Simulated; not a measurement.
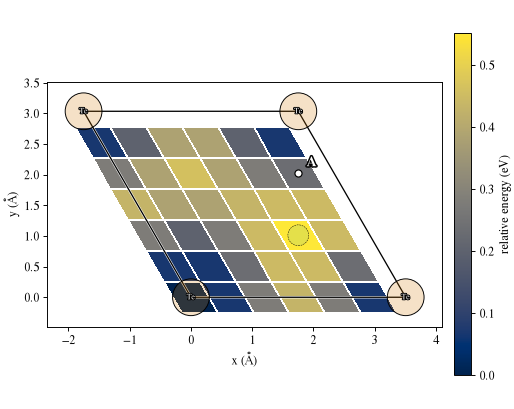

F on a two-dimensional sheet of Te₂Mo of the 1H type (3 atoms of substrate and one adsorbate in a 1 × 1 cell). F is moved over the surface cell at a fixed height above a rigid substrate; the origin of the map has the adsorbate above Te2; the height is held at 2.20 Å. Places are given modulo a cell vector. The map is drawn in real space over the plane of the surface. Grid: 6 × 6 points; 10 points were computed and 26 follow by symmetry. All energies are given in eV relative to the lowest grid point. The magnetic moment jumps between some neighbouring points. With one adsorbate in each 1 × 1 cell, its nearest image is 3.5 Å away, so neighbouring adsorbates interact. At a fixed height the lowest place need not be the adsorption site. Computed with DFT PBE+D3(BJ), scalar-relativistic, plane waves, PAW. Settings: cutoff 420 eV, k-mesh 9×9×1, gaussian smearing 0.05 eV, spin-polarised.

The picture shows one coloured cell a grid point, labelled circles for the atoms of the top layer and small ones for the second layer, the outline of one cell of the plane, the point A.

Q: Which way does the force act at A, and how strong is it?

A: A, at (5/6, 4/6) of the cell vectors, is not a stationary point. The computed force is 0.44 eV/Å in the plane, pointing up in the picture (components 0.00 and 0.44 eV/Å).

PAW datasets: the set soft_1.

Run time: the run behind this (4 atoms in its input) took 13 min of wall time on one thread of Arm Neoverse V1. The command was `dft run input.yaml --threads 1 --pin off --max-ram 3072MiB --backend cpu --events-out ev --progress --plain --runs-dir out`. The host was shared, so the time is rough. The program was a development build.
